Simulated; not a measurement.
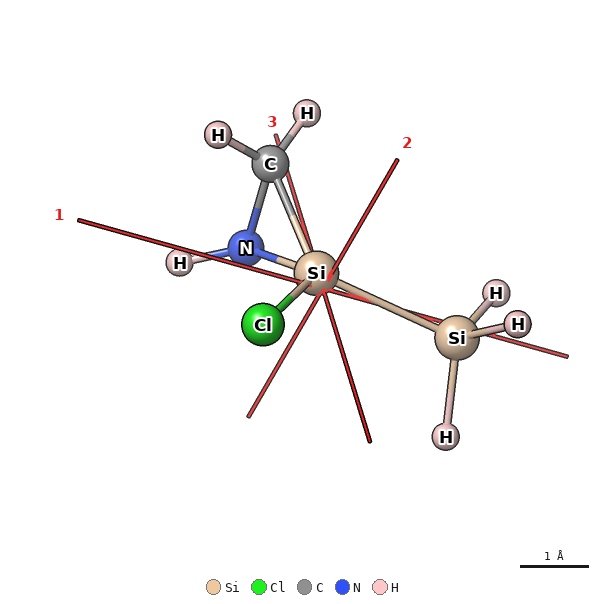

The three principal axes of inertia are drawn and numbered. Depth is shown by fading: the farther an atom, the more it takes the colour of the background. Computed geometry: PBE0-D4/def2-TZVP optimisation. No frequency run is at hand to confirm it as a minimum. Masses are those of the most abundant isotopes; constants are for the rigid equilibrium geometry.

Which line is the a axis (least moment of inertia), which b and which c?

Answer. a is line 1, b is line 3, c is line 2; the moments are 190, 250, 397 u Å².

Classify the rotor and give the rotational constants (MHz).

Answer. An asymmetric top (C1): A = 2655, B = 2019, C = 1271 MHz. Ray's parameter κ is 0.08, midway between the limits.

Run time: the PBE0-D4/def2-TZVP relaxation behind this (11 atoms in its input) took 34 s on 4 threads of Intel Xeon Platinum 8488C. The host was shared, and the program was a development build.
